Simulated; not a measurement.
# Unstable phonons of BiSb

BiSb (space group Fm3̄m, No. 225), a = 6.396 Å. The plot shows phonons computed with PBE by linear response on a 4 × 4 × 4 mesh of wavevectors (a plane-wave cutoff of 420 eV and 12 × 12 × 12 k-points), at the computed lattice constants.

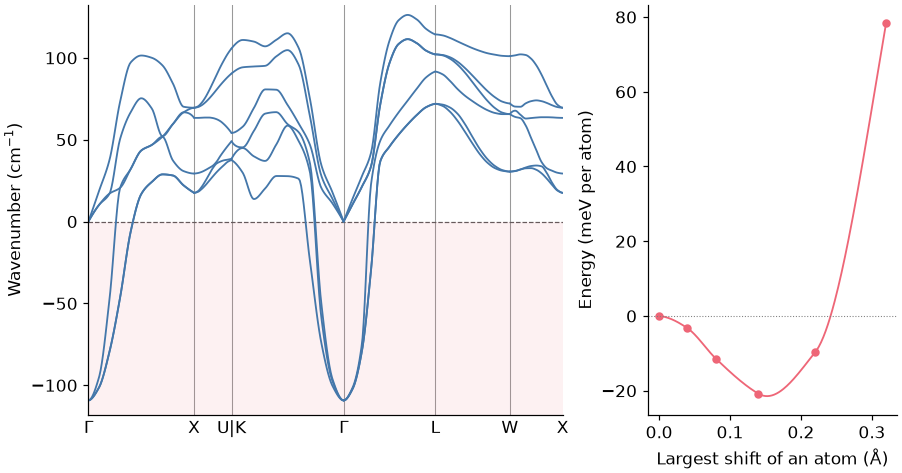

Imaginary frequencies are drawn below zero, as usual. Three branches dip below zero; the softest mode has 109i cm⁻¹, at Γ. A static lattice of this kind isn't a minimum of the energy with PBE: displacing the atoms along the softest mode lowers it. The right-hand panel shows the energy as the atoms are moved along this pattern in the fixed cell: it falls to −20.8 meV per atom at a shift of about 0.14 Å and then rises again, one side of a double well.

The structure was drawn up for calculations; no measured crystal of this kind stands behind it.

The run (DFPT phonons, PBE, BiSb, 2 atoms, k-mesh 12×12×12, cutoff 420 eV, q-mesh 4×4×4) took 7 min on 4 threads of Arm Neoverse V2, shared host.
